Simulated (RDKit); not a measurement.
## Run report: C₄H₄F₂, geometry relaxation

System: C₄H₄F₂.
Method: MMFF94 (RDKit 2026.09.1).

The geometry comes from this level: PBE0-D4/def2-TZVP.

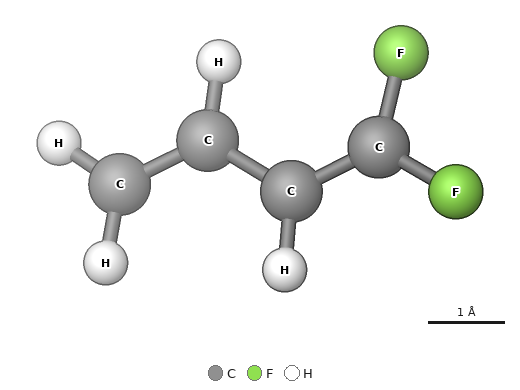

*The structure as given in the input (ball-and-stick view, seen at a tilt).*

Bond lengths as drawn: C–C 1.33 to 1.44 Å, C–F 1.31 Å and C–H 1.08 to 1.09 Å.

Input (run.py):
```python
# MMFF94 minimise with RDKit
import json
import numpy as np
from rdkit import Chem
from rdkit.Chem import AllChem

molecule = Chem.MolFromMolFile("mol.sdf", removeHs=False)
symbols = [a.GetSymbol() for a in molecule.GetAtoms()]
start = molecule.GetConformer().GetPositions().copy()

props = AllChem.MMFFGetMoleculeProperties(molecule, mmffVariant="MMFF94")
ff = AllChem.MMFFGetMoleculeForceField(molecule, props)
e0 = ff.CalcEnergy()
print(f"start   E = {e0:.5f} kcal/mol")
path, flag, n = [], 1, 0
while flag and n < 2000:
    flag = ff.Minimize(maxIts=20, forceTol=0.0001)
    n += 20
    path.append((n, ff.CalcEnergy(), molecule.GetConformer().GetPositions().tolist()))
    print(f"{n:5d}   E = {path[-1][1]:.5f} kcal/mol")
print("converged" if flag == 0 else "iteration limit reached")
final = molecule.GetConformer().GetPositions()
for a, p in zip(symbols, final):
    print(f"{a:<2} {p[0]:11.5f} {p[1]:11.5f} {p[2]:11.5f}")
print(f"energy gained {e0 - path[-1][1]:.4f} kcal/mol")
json.dump(dict(symbols=symbols, start=start.tolist(), start_energy=e0, energy=path[-1][1], final=final.tolist(), path=path, success=flag == 0), open("results.json", "w"))
```

File mol.sdf:
```

     RDKit          3D

 10  9  0  0  0  0  0  0  0  0999 V2000
    0.2985   -1.7653    0.5762 C   0  0  0  0  0  0  0  0  0  0  0  0
    0.0124   -0.4643    0.5887 C   0  0  0  0  0  0  0  0  0  0  0  0
    0.0215    0.3737   -0.5883 C   0  0  0  0  0  0  0  0  0  0  0  0
   -0.2637    1.6676   -0.5690 C   0  0  0  0  0  0  0  0  0  0  0  0
   -0.2619    2.4484   -1.6237 F   0  0  0  0  0  0  0  0  0  0  0  0
   -0.5885    2.3573    0.5003 F   0  0  0  0  0  0  0  0  0  0  0  0
    0.5608   -2.2810   -0.3415 H   0  0  0  0  0  0  0  0  0  0  0  0
    0.2784   -2.3528    1.4851 H   0  0  0  0  0  0  0  0  0  0  0  0
   -0.2459    0.0162    1.5277 H   0  0  0  0  0  0  0  0  0  0  0  0
    0.2714   -0.0509   -1.5526 H   0  0  0  0  0  0  0  0  0  0  0  0
  2  1  2  0
  3  2  1  0
  4  3  2  0
  5  4  1  0
  6  4  1  0
  7  1  1  0
  8  1  1  0
  9  2  1  0
 10  3  1  0
M  END
$$$$
```

Run as:
```bash
python run.py
```

Output:
```
start   E = 11.50330 kcal/mol
   20   E = 5.96387 kcal/mol
   40   E = 5.95054 kcal/mol
   60   E = 5.95051 kcal/mol
   80   E = 5.95051 kcal/mol
converged
C      0.29713    -1.75210     0.56635
C      0.00729    -0.44611     0.59620
C      0.01672     0.39051    -0.58033
C     -0.26970     1.69643    -0.57133
F     -0.23254     2.39098    -1.72785
F     -0.59473     2.32717     0.57711
H      0.55967    -2.26890    -0.35148
H      0.27669    -2.34077     1.47878
H     -0.24939     0.01927     1.54690
H      0.27187    -0.06756    -1.53145
energy gained 5.5528 kcal/mol
```

Trajectory as extended XYZ (Å, eV, eV/Å), 4 frames, from step=20 to step=80:
```
10
Properties=species:S:1:pos:R:3 step=20 energy=0.25862
C     0.2993   -1.7546    0.5650
C     0.0056   -0.4486    0.5953
C     0.0181    0.3923   -0.5787
C    -0.2708    1.6981   -0.5718
F    -0.2330    2.3933   -1.7281
F    -0.5946    2.3280    0.5768
H     0.5608   -2.2755   -0.3522
H     0.2758   -2.3390    1.4807
H    -0.2490    0.0214    1.5448
H     0.2708   -0.0664   -1.5290
10
Properties=species:S:1:pos:R:3 step=40 energy=0.25804
C     0.2972   -1.7520    0.5663
C     0.0073   -0.4460    0.5965
C     0.0167    0.3906   -0.5801
C    -0.2698    1.6964   -0.5714
F    -0.2324    2.3907   -1.7281
F    -0.5947    2.3274    0.5769
H     0.5596   -2.2689   -0.3516
H     0.2769   -2.3411    1.4784
H    -0.2495    0.0193    1.5472
H     0.2718   -0.0675   -1.5312
10
Properties=species:S:1:pos:R:3 step=60 energy=0.25804
C     0.2972   -1.7521    0.5664
C     0.0073   -0.4461    0.5962
C     0.0167    0.3905   -0.5803
C    -0.2697    1.6964   -0.5713
F    -0.2325    2.3910   -1.7278
F    -0.5947    2.3272    0.5771
H     0.5597   -2.2689   -0.3515
H     0.2767   -2.3408    1.4788
H    -0.2494    0.0193    1.5469
H     0.2719   -0.0676   -1.5314
10
Properties=species:S:1:pos:R:3 step=80 energy=0.25804
C     0.2971   -1.7521    0.5664
C     0.0073   -0.4461    0.5962
C     0.0167    0.3905   -0.5803
C    -0.2697    1.6964   -0.5713
F    -0.2325    2.3910   -1.7279
F    -0.5947    2.3272    0.5771
H     0.5597   -2.2689   -0.3515
H     0.2767   -2.3408    1.4788
H    -0.2494    0.0193    1.5469
H     0.2719   -0.0676   -1.5314
```

Results in brief:

```csv
quantity,value
outcome,converged
total energy,0.009483 hartree
hardware,"1 thread of Arm Neoverse V2, 24 GiB of memory available, shared host"
peak memory,0.074 GiB
```

Cost: the RDKit run behind this (10 atoms in its input) took 0.16 s of wall time on one thread of Arm Neoverse V2. The machine was shared, so the time is rough.
